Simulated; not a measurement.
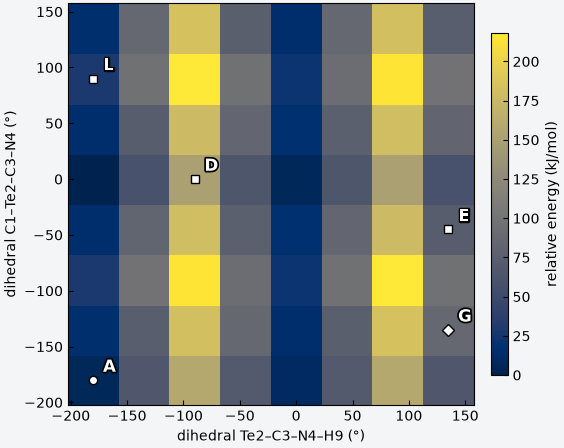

C₂H₅NTe, SMILES C[Te]C=N. 
- Coordinates scanned: (1) dihedral Te2–C3–N4–H9; (2) dihedral C1–Te2–C3–N4.
- Nothing is relaxed (all other coordinates rigid).
- The scan uses an 8 × 8 grid; 62 points were computed and 2 follow by symmetry.
- Points are written as (first, second).
- All energies are given in kJ/mol relative to the lowest grid point.
- Energies and slopes of some neighbouring points disagree (a jump in structure or state, or too coarse a mesh). The dihedral twists a double bond; near 90° a spin-restricted reference is unreliable.
- Theory: RKS B3LYP-D4/def2-TZVP.

The picture shows one coloured cell a grid point, lettered points.

### Rank the lettered points by energy, lowest first.

A (7 kJ/mol), L (28 kJ/mol), E (73 kJ/mol), G (86 kJ/mol), D (150 kJ/mol).

Cost: the run behind this (9 atoms in its input) took 11 min of wall time on one thread of Arm Neoverse V2. The host was shared, so the time is rough. The program was a development build.
